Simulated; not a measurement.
# Alloy of GaN and ZnO (5 of 8 Ga sites, 5 of 8 N sites exchanged), 16 atoms with displaced atoms

Aim: a base single point, then the same cell under other settings, to see what each one moves.

Program: an electronic-structure code, PAW, plane waves. These are calculated values, not measurements.

**1. The starting cell**

16 atoms (3 Ga, 5 Zn, 5 O, 3 N); a = 6.429 Å, b = 5.567 Å, c = 5.205 Å, α = 90.00°, β = 90.00°, γ = 90.00°. All atoms were shaken off their sites by about 0.10 Å along each axis.

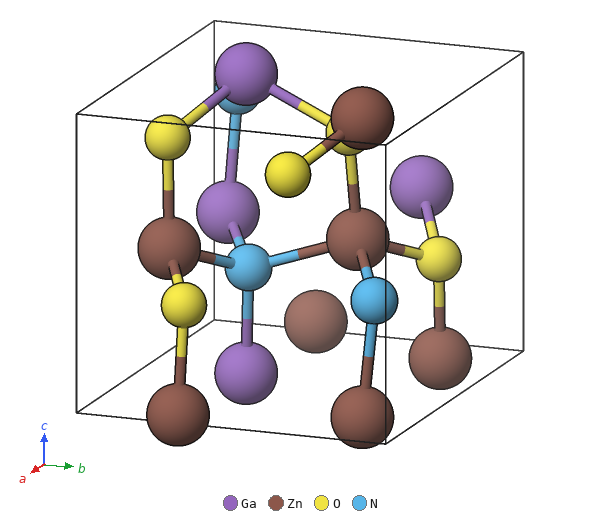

Start, viewed slightly off an axis; gallium purple, zinc brown, oxygen yellow, nitrogen blue. Atoms on faces are repeated.

**2. PBEsol on the given atoms**

in.yaml

```yaml
crystal:
  lattice:
    - [6.428711, 0.000000, 0.000000]
    - [0.000000, 5.567427, 0.000000]
    - [0.000000, 0.000000, 5.204982]
  atoms:
    - { symbol: Ga, position: [0.262892, 0.161189, 0.459260] }
    - { symbol: Ga, position: [0.008250, 0.674160, 0.516771] }
    - { symbol: Ga, position: [0.472370, 0.313536, 0.001704] }
    - { symbol: Zn, position: [0.746327, 0.186878, 0.491802] }
    - { symbol: Zn, position: [0.457178, 0.667852, 0.481682] }
    - { symbol: Zn, position: [0.005178, 0.330684, 0.030072] }
    - { symbol: Zn, position: [0.221283, 0.829714, 0.027189] }
    - { symbol: Zn, position: [0.753197, 0.814723, 0.993796] }
    - { symbol: O, position: [0.983592, 0.340265, 0.390947] }
    - { symbol: O, position: [0.265256, 0.844387, 0.373601] }
    - { symbol: O, position: [0.988424, 0.678917, 0.864008] }
    - { symbol: O, position: [0.755394, 0.185790, 0.864091] }
    - { symbol: O, position: [0.508664, 0.661108, 0.853228] }
    - { symbol: N, position: [0.519164, 0.342093, 0.372609] }
    - { symbol: N, position: [0.749010, 0.851717, 0.386001] }
    - { symbol: N, position: [0.244419, 0.185005, 0.860789] }
  symmetry: { detect: false }
kpoints:
  mp_grid: { grid: [1, 1, 1], shift: [0.25, 0.25, 0.25] }
hamiltonian:
  xc: pbesol
scf:
  occupations: { method: fermi_dirac, width: 0.01 }
output:
  forces: true
  eigenvalues: true
  stress: true
  populations: true
```

Launch:

```bash
$ dft run in.yaml --threads 2 --pin off --max-ram 30400MiB --runs-dir r --events-out ev --progress --plain
```

The base run's log is left out here. Its report gave:

```
                   item            value
            plane waves             3667
               k points                1
                  bands               88
              electrons              144
         SCF iterations               10
       free energy (eV)      -31573.9663
E at zero smearing (eV)      -31573.9663
      Fermi energy (eV)            9.605
   largest force (eV/Å)  7.325 on atom 5
         pressure (GPa)             5.44
```

It took 4 s on 2 threads, shared host; peak memory 0.56 GiB.

At the single k point (¼, ¼, ¼) the filled levels end at 8.613 eV and the empty ones begin at 10.597 eV, a spacing of 1.98 eV.

**3. Changed settings: cutoff 350 eV, functional revPBE**

Changes to in.yaml since step 2:

```diff
@@ -25,6 +25,8 @@
   mp_grid: { grid: [1, 1, 1], shift: [0.25, 0.25, 0.25] }
+basis: { ecutwfc: 350 }
 hamiltonian:
-  xc: pbesol
+  xc: revpbe
 scf:
   occupations: { method: fermi_dirac, width: 0.01 }
+  max_iter: 70
 output:
@@ -33,2 +35,5 @@
   stress: true
-  populations: true
+  write_density: true
+  write_potential: true
+  elf: true
+  volumetric_format: npy
```

Launch:

```bash
$ dft run in.yaml --threads 2 --pin off --max-ram 30400MiB --runs-dir r --events-out ev --progress --plain
```

The log of the run (excerpt; [...] marks lines left out):

```text
Pseudopotentials: kind: paw
Functional definition: revPBE
[...]
Crystal: 16 atoms, lattice volume = 186.293 Å³
Basis set: ecut = 350 eV, 2781 PW (Γ), exchange–correlation on 80×72×64 points (8 copies of the dense FFT grid, shifted against one another)
Bands: 88, of which v1, the nominal top of the filled ones, is band 72 counted from 1 (71 counted from 0)
Symmetry: 1 space group operations
k-points: 1
[...]
SCF iter   1: F=—  HF=-31972.206257 eV  |F-HF|=—  |Δ(HF+E_count)|=         —  Δρ=8.66e-3  dr2=7.05e-2  ethr=1.77e-3  ⟨swp⟩=6.0  Hψ=323  notcnv=0  defer=7
[...]
SCF iter   9: F=-31972.200208 eV  HF=-31972.200208 eV  |F-HF|=1.78e-9  |Δ(HF+E_count)|=   3.66e-7  Δρ=7.30e-6  dr2=9.44e-8  ethr=6.94e-11  ⟨swp⟩=14.0  Hψ=664  notcnv=0
[...]
SCF converged after 9 iterations
Free energy (F): -31972.200208 eV
[...]
E sigma→0 (E₀):  -31972.200208 eV
Fermi energy:    9.927115 eV
[...]
--- Forces (eV/Å), atoms counted from 1 ---
  atom   1  Ga     0.48471750     3.09560635     3.06824554
  atom   2  Ga    -3.43822372     0.79205898    -1.86816842
  atom   3  Ga     3.89285670     1.66597527    -0.21130259
  atom   4  Zn    -0.59955229    -2.53185063     1.10816289
  atom   5  Zn     6.69339542    -3.12339112     2.08397891
  atom   6  Zn    -0.74013064    -0.40290414    -2.07848187
  atom   7  Zn     1.22150509     0.89902001    -3.37433508
  atom   8  Zn    -2.03805006     1.83977656     1.69507894
[...]
--- Stress (GPa, compression-positive) ---
       16.095722      -2.815735       3.167298
       -2.815733      13.025627      -0.974377
        3.167297      -0.974379      16.012724
  P = ⅓ Tr σ = 15.0447 GPa (150.447 kbar)
--- Band table (eV) ---
[...]
```

Wall time 3.4 s (2 threads, shared host); peak memory 0.51 GiB.

Against the first run: forces by 0.108 eV/Å rms; pressure +9.61 GPa; frontier spacing 2.03 eV (base 1.98). Total energies of different functionals, charges or dispersion terms don't compare. These settings are too loose to trust, converged or not.

**4. Run again with density threshold 0.01 eV, xc grid 3**

Changes to in.yaml since step 3:

```diff
@@ -25,8 +25,9 @@
   mp_grid: { grid: [1, 1, 1], shift: [0.25, 0.25, 0.25] }
-basis: { ecutwfc: 350 }
+basis: { xc_grid: 3 }
 hamiltonian:
-  xc: revpbe
+  xc: pbesol
 scf:
   occupations: { method: fermi_dirac, width: 0.01 }
-  max_iter: 70
+  max_iter: 80
+  convergence: { dr2_threshold: 1e-02 }
 output:
@@ -35,5 +36 @@
   stress: true
-  write_density: true
-  write_potential: true
-  elf: true
-  volumetric_format: npy
```

Launch:

```bash
$ dft run in.yaml --threads 2 --pin off --max-ram 30400MiB --runs-dir r --events-out ev --progress --plain
```

The log of the run (excerpt; [...] marks lines left out):

```text
[... 1 set-up line as earlier in the session ...]
Functional definition: PBEsol
[...]
Crystal: 16 atoms, lattice volume = 186.293 Å³
Basis set: ecut = 420 eV, 3667 PW (Γ), exchange–correlation on 135×120×108 points (27 copies of the dense FFT grid, shifted against one another)
Bands: 88, of which v1, the nominal top of the filled ones, is band 72 counted from 1 (71 counted from 0)
[... 1 set-up line as earlier in the session ...]
k-points: 1
[...]
SCF iter   1: F=—  HF=-31574.085100 eV  |F-HF|=—  |Δ(HF+E_count)|=         —  Δρ=1.66e-2  dr2=4.83e-1  ethr=1.77e-3  ⟨swp⟩=6.0  Hψ=348  notcnv=0
[...]
SCF iter   6: F=-31573.966238 eV  HF=-31573.966255 eV  |F-HF|=1.70e-5  |Δ(HF+E_count)|=   3.62e-6  Δρ=1.77e-4  dr2=4.40e-5  ethr=8.29e-8  ⟨swp⟩=6.0  Hψ=294  notcnv=0
[...]
SCF converged after 6 iterations
Free energy (F): -31573.966238 eV
[...]
E sigma→0 (E₀):  -31573.966238 eV
Fermi energy:    9.605363 eV
[...]
--- Forces (eV/Å), atoms counted from 1 ---
  atom   1  Ga     0.48071144     2.92080935     3.01246414
  atom   2  Ga    -3.38471469     0.73930748    -1.70447829
  atom   3  Ga     3.77755158     1.63500270    -0.23886390
  atom   4  Zn    -0.58534213    -2.39170943     1.05265824
  atom   5  Zn     6.41507611    -2.91435501     2.00373817
  atom   6  Zn    -0.73955707    -0.40966469    -2.02693104
  atom   7  Zn     1.17183069     0.87699452    -3.21537495
  atom   8  Zn    -1.91536187     1.74284025     1.57523603
[...]
--- Stress (GPa, compression-positive) ---
        6.311266      -2.615362       2.841725
       -2.615344       3.782926      -1.230950
        2.841733      -1.230979       6.228069
  P = ⅓ Tr σ = 5.4408 GPa (54.408 kbar)
--- Band table (eV) ---
[...]
```

Run time: 3.3 s. Hardware: 2 threads, shared host; peak memory 0.56 GiB.

Change from the base: energy 0.0 meV/atom; forces by 0.000 eV/Å rms; pressure 0.00 GPa; frontier spacing 1.98 eV (base 1.98). These settings lie under the recommended ones, though here the change is small.

**5. Changed settings: smearing width 2.0 eV, charge changed by 6**

Changes to in.yaml since step 4:

```diff
@@ -25,9 +25,8 @@
   mp_grid: { grid: [1, 1, 1], shift: [0.25, 0.25, 0.25] }
-basis: { xc_grid: 3 }
 hamiltonian:
   xc: pbesol
+total_charge: 6
 scf:
-  occupations: { method: fermi_dirac, width: 0.01 }
-  max_iter: 80
-  convergence: { dr2_threshold: 1e-02 }
+  occupations: { method: fermi_dirac, width: 2 }
+  max_iter: 60
 output:
```

Launch:

```bash
$ dft run in.yaml --threads 2 --pin off --max-ram 30400MiB --runs-dir r --events-out ev --progress --plain
```

The log of the run (excerpt; [...] marks lines left out):

```text
band count auto-derived: 172 (N_el = 138.0; filled up to band 69; 85 by the electrons, moments and atoms)
[... 2 set-up lines as earlier in the session ...]
[...]
Crystal: 16 atoms, lattice volume = 186.293 Å³
Basis set: ecut = 420 eV, 3667 PW (Γ), exchange–correlation on 90×80×72 points (8 copies of the dense FFT grid, shifted against one another)
Bands: 172, of which v1, the nominal top of the filled ones, is band 69 counted from 1 (68 counted from 0)
[... 1 set-up line as earlier in the session ...]
k-points: 1
[...]
SCF iter   1: F=—  HF=-31669.323495 eV  |F-HF|=—  |Δ(HF+E_count)|=         —  Δρ=1.84e-1  dr2=5.63e1  ethr=1.77e-3  ⟨swp⟩=8.0  Hψ=942  notcnv=0
[...]
SCF iter  12: F=-31654.232515 eV  HF=-31654.232515 eV  |F-HF|=8.13e-9  |Δ(HF+E_count)|=   1.47e-8  Δρ=3.27e-6  dr2=1.01e-8  ethr=7.25e-11  ⟨swp⟩=7.0  Hψ=510  notcnv=0
[...]
SCF converged after 12 iterations
Free energy (F): -31654.232515 eV
[...]
E sigma→0 (E₀):  -31622.110356 eV
Entropy (-TS):   -64.244318 eV (-4015.270 meV/atom)
Fermi energy:    8.776755 eV
[...]
--- Forces (eV/Å), atoms counted from 1 ---
  atom   1  Ga    -0.42390525     2.03884503     2.09366539
  atom   2  Ga    -1.11457673     0.13397718    -1.55976245
  atom   3  Ga     3.00015877     1.40090316     0.02010963
  atom   4  Zn     0.18679398    -1.55960341     1.13235364
  atom   5  Zn     5.08862166    -2.55189153     1.86058889
  atom   6  Zn    -0.57089746     0.13217305    -1.46416142
  atom   7  Zn     0.84598529     0.44787002    -2.53470126
  atom   8  Zn    -1.60360956     1.31478185     0.91450161
[...]
--- Stress (GPa, compression-positive) ---
       32.765390      -1.978717       3.282959
       -1.978717      26.650275       0.531584
        3.282959       0.531584      30.384886
  P = ⅓ Tr σ = 29.9335 GPa (299.335 kbar)
--- Band table (eV) ---
[...]
```

Run time: 6.6 s. Hardware: 2 threads, shared host; peak memory 0.62 GiB.

Compared with the base run, forces by 0.860 eV/Å rms; pressure +24.49 GPa. Total energies of different functionals, charges or dispersion terms don't compare. These settings are too loose to trust, converged or not.

(Continued in part 2 of 2.)
